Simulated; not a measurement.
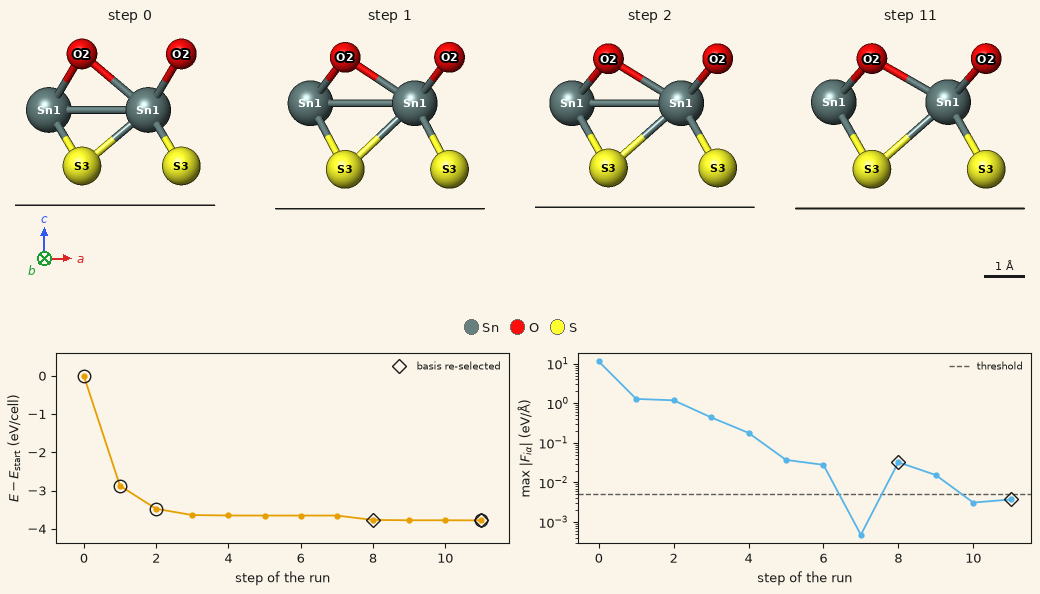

Frames of a relaxation of a slab of composition SnSO, marked on the history of the run. The picture is a ball-and-stick view of the 2 × 3 repeat of the cell, outlined in the plane, without the vacuum, seen along the b axis.

All numbers below come from DFT, PBE, plane waves, PAW. Set-up: plane-wave cutoff 420 eV; k-point mesh 12 × 12 × 1; occupations fermi dirac; smearing width 0.02 eV; no spin polarisation; cell and atoms relaxed; force threshold 0.005 eV/Å.

### What happens along the run?

The atom that moves furthest relative to the cell and the layer's centre is Sn1 (0.20 Å along the normal (+c)). Largest moves by element: Sn 0.20 Å, O 0.12 Å, S 0.08 Å. In the plane the drawn cell goes a 5.845 → 6.721 Å (+15.0 %), b 8.767 → 10.082 Å (+15.0 %). Among the contacts that change: Sn1–Sn1 2.922 → 3.361 Å, S3–S3 2.922 → 3.361 Å, Sn1–S3 2.210 → 2.586 Å, Sn1–O2 2.210 → 2.234 Å. Bond angles that change, for instance: O2–Sn1–O2 82.8° → 97.5°, Sn1–O2–Sn1 82.8° → 97.5°, O2–Sn1–S3 80.4° → 71.1°. After 9 accepted moves (11 points after the start) the energy has fallen by 3.777 eV per cell of the calculation. Largest force component: 11 eV/Å at the start, 0.0037 eV/Å at the end. The SCF was repeated twice at an unchanged geometry on a basis and grid sized afresh for the cell, which shifted the energy by 0.115 eV per cell of the calculation at most. The program noted that it reset the height of the cell. Energy changes below include the shifts from bases selected anew. From step 0 to 1: Sn1 moves most (0.17 Å), energy −2.874 eV per cell of the calculation. From step 1 to 2: O and S atoms move most (0.04 Å), energy −0.601 eV per cell of the calculation. From step 2 to 11: S3 moves most (0.03 Å), energy −0.302 eV per cell of the calculation.

| step | E − E(0), meV/atom | largest force component, eV/Å | note |
| --- | --- | --- | --- |
| 0 | 0.00 | 11.4506 |  |
| 1 | -958.10 | 1.2922 |  |
| 2 | -1158.39 | 1.1909 |  |
| 3 | -1212.76 | 0.4416 |  |
| 4 | -1216.67 | 0.1792 |  |
| 5 | -1217.06 | 0.0372 |  |
| 6 | -1217.11 | 0.0279 |  |
| 7 | -1217.10 | 0.0005 |  |
| 8 | -1255.45 | 0.0324 | same geometry, new basis |
| 9 | -1258.14 | 0.0154 |  |
| 10 | -1258.12 | 0.0031 |  |
| 11 | -1258.95 | 0.0037 | same geometry, new basis |

Run time: the PBE relaxation behind this (3 atoms in its input) took 43 s of wall time on 4 threads of Arm Neoverse N1, with a peak memory of 0.54 GiB. Launch command: `dft run input.yaml --threads 4 --pin off --max-ram 5529MiB --backend cpu --events-out ev --progress --plain --runs-dir out`. The host was shared with other jobs. The program was a development build.
